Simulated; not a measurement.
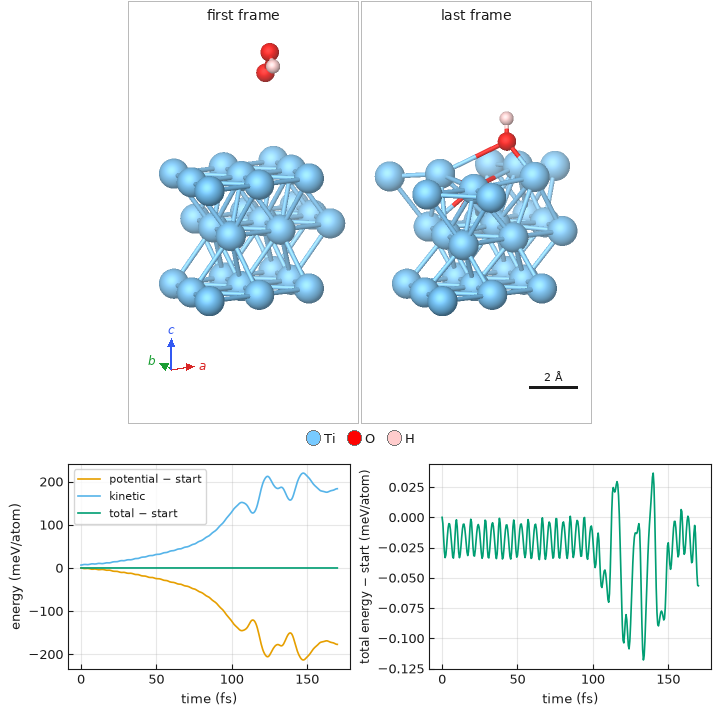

First-principles dynamics of OOH on Ti(0001) (30 atoms in the cell), 170 fs long. The picture is a ball-and-stick view of the simulation cell, with the vacuum cut short, seen slightly off an axis. Bonds to atoms that aren't drawn are left out.

These are results of DFT PBE-D3(BJ), scalar-relativistic, plane waves, PAW, not measurements. Run with plane-wave cutoff 420 eV; k-point mesh 2 × 2 × 1; Fermi-Dirac smearing 0.1 eV; 9 atoms held fixed; constant energy (NVE); time step 0.5 fs; at the start 3 atoms move with typed velocities and the others are at rest.

### Is this trajectory numerically sound?

The total energy stays between −0.12 and 0.037 meV per atom of its start. A straight-line fit has a slope that amounts to −0.025 meV per atom over 170 fs (under 0.1 % of the mean kinetic energy), its mean offset in the second half is under 0.1 %, and the ripple about the line is under 0.1 % of the kinetic energy's fluctuation. With a drift under 2 % and a ripple under 7 %, the integration is accurate. The mean temperature in the second half is 1802 K (standard deviation 422 K). It is well above the start because potential energy is released as heat. The potential energy still changes at the end, so equilibrium isn't shown. The potential energy in the second half lies on average 156 meV per atom below the first frame.

Limits of the set-up: the cell has an odd number of electrons but was run without spin polarisation.

Cost: 41 min on 4 threads of Intel(R) Xeon(R) 6975P-C (Granite Rapids), with other jobs on the host, peak memory 5.3 GiB.
